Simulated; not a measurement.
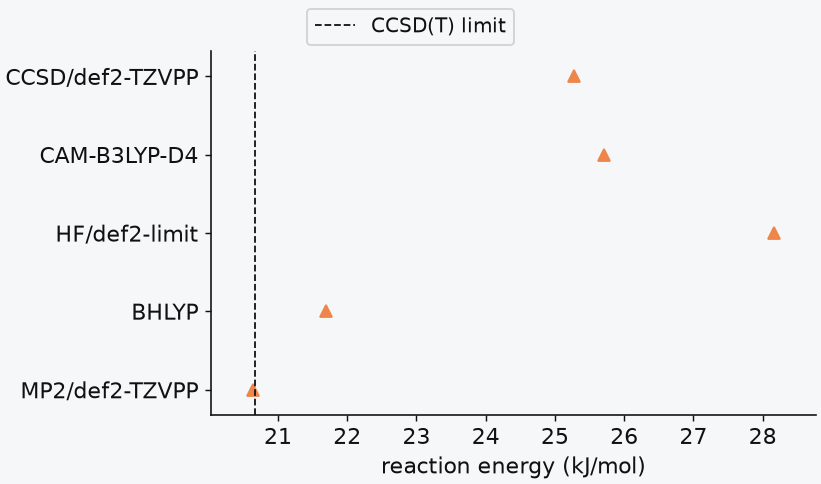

Electronic reaction energy of Si₂H₆SO ([SiH3]O[SiH2]S) + HCl (Cl) → SiH₃SCl (S[SiH2]Cl) + SiH₄O (O[SiH3]) (SMILES in brackets) at several levels (functionals in def2-TZVPP unless a basis is named), isolated molecules at PBE0-D4 triple-zeta geometries, minima by their frequencies, no zero-point or thermal terms. The line is frozen-core CCSD(T) at the basis limit (MP2 extrapolated from triple and quadruple zeta, plus CCSD(T) less MP2 in a smaller set). No dispersion term is added to BHLYP. The distance of CCSD/def2-TZVPP and MP2/def2-TZVPP to the limit includes basis error.

### What range do the values span, the line included?

From 20.6 kJ/mol (MP2/def2-TZVPP) to 28.2 kJ/mol (HF/def2-limit).

### Which level comes closest to the line (CCSD(T) limit), and which misses most?

Closest MP2/def2-TZVPP (20.6 kJ/mol), against 20.7 kJ/mol; farthest HF/def2-limit (28.2 kJ/mol).

Note: one conformer of each flexible molecule.
